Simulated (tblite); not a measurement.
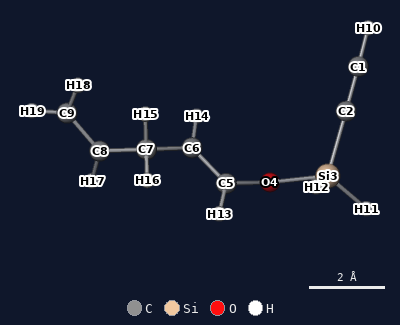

This is the input geometry for a relaxation of C7H10OSi. A ball-and-stick model, seen face on.

Computed with tblite 0.8.0, GFN2-xTB geometry optimisation, gas phase.

```xyz
19

C     4.4310   -0.0008    0.3165
C     3.6670   -0.2481   -0.6223
Si    2.5422   -0.6215   -1.9767
O     1.0991    0.3836   -1.7662
C    -0.0256   -0.2386   -1.1748
C    -0.4902    0.1808   -0.0112
C    -1.6671   -0.4635    0.5885
C    -2.7921    0.4909    0.8149
C    -3.2080    0.6279    2.0874
H     5.0710    0.2053    1.1379
H     3.1754   -0.3919   -3.2681
H     2.0811   -2.0086   -1.7875
H    -0.5418   -1.0594   -1.6728
H    -0.0206    0.9961    0.5437
H    -1.3554   -0.8433    1.5839
H    -2.0021   -1.3566    0.0132
H    -3.2586    1.0309    0.0109
H    -2.6904    0.0421    2.8156
H    -4.0246    1.2989    2.3596
```

Question: Predict the outcome.

Answer: The largest move after the best rigid fit is that of H11, 2.35 Å. Largest moves by element: H 2.35 Å, O 1.50 Å, C 0.98 Å, Si 0.60 Å. Near-neighbour distances that change, for instance: Si3–O4 1.771 → 1.630 Å, O4–C5 1.415 → 1.346 Å, C2–Si3 1.800 → 1.856 Å, C1–C2 1.235 → 1.202 Å. Among the angles between lasting bonds that change: Si3–O4–C5 116.6° → 133.8°, O4–C5–H13 121.1° → 111.8°, C7–C8–C9 116.2° → 124.4°. Among other motions, groups turn about Si3–O4 by about 155°, O4–C5 by about 120°. After 200 geometry steps the energy has fallen by 18.9 kcal/mol.

The structure at the end:

```xyz
19

C     3.6365   -0.0520    0.7454
C     3.1195   -0.0636   -0.3400
Si    2.2753   -0.0861   -1.9928
O     0.9919   -1.0905   -2.0168
C    -0.1057   -1.2168   -1.2486
C    -0.3607   -0.5443   -0.1379
C    -1.5953   -0.7337    0.6907
C    -2.3602    0.5526    0.7927
C    -2.5937    1.1934    1.9220
H     4.0954   -0.0413    1.6927
H     1.8695    1.2939   -2.2814
H     3.0936   -0.7310   -3.0101
H    -0.7839   -1.9706   -1.6349
H     0.3456    0.1948    0.2135
H    -1.3138   -1.0672    1.6934
H    -2.2255   -1.5004    0.2321
H    -2.7081    0.9539   -0.1501
H    -2.2500    0.8124    2.8699
H    -3.1403    2.1205    1.9527
```

After the run, drawn alike:

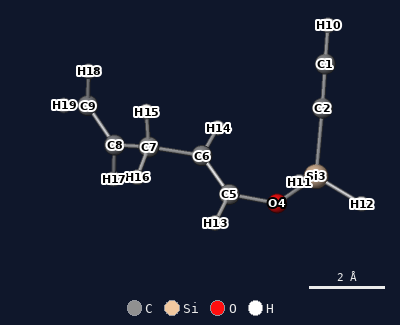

The GFN2-xTB geometry optimisation behind this (19 atoms in its input) needed 4.8 s (wall time) on one thread of Intel Xeon at 2.7 GHz, with a peak memory of 0.18 GiB. The host was shared, so the time is rough.
